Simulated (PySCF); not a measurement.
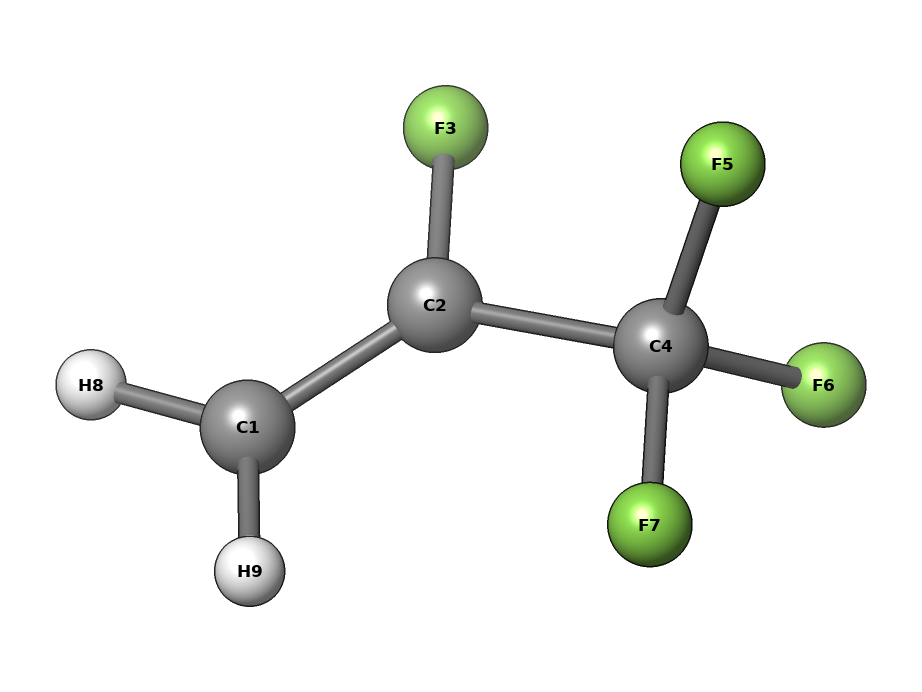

The geometry was computed by an optimisation with PBE0-D3(BJ)/def2-SVP. No frequency run is at hand to confirm it as a minimum. Method: B3LYP/pcJ-1 indirect spin-spin coupling, non-relativistic, gas phase (PySCF 2.14.0). Isotopes: 13C, 19F, 1H.

Give the spin–spin coupling constants of these pairs, with the number of bonds between them: C1/H9, C4/F7, C4/F6, C1/C4, C2/H8, C2/F7, C2/F5, F6/F7, C1/F5, C1/F6, F3/F6, F3/H8, F3/F5, C4/H8.

```tsv
pair	bonds apart	J (Hz)
C1, H9	1	179.4
C4, F7	1	−337.7
C4, F6	1	−342.5
C1, C4	2	9.3
C2, H8	2	−7.4
C2, F7	2	47.0
C2, F5	2	38.5
F6, F7	2	70.6
C1, F5	3	4.1
C1, F6	3	4.1
F3, F6	3	−20.5
F3, H8	3	11.8
F3, F5	3	−20.4
C4, H8	3	10.2
```

Density functionals are unreliable for couplings to fluorine, so those rows may be far off.

The B3LYP/pcJ-1 indirect spin-spin coupling run behind this (9 atoms in its input) took 50 s (wall time) on one thread (processor not recorded).
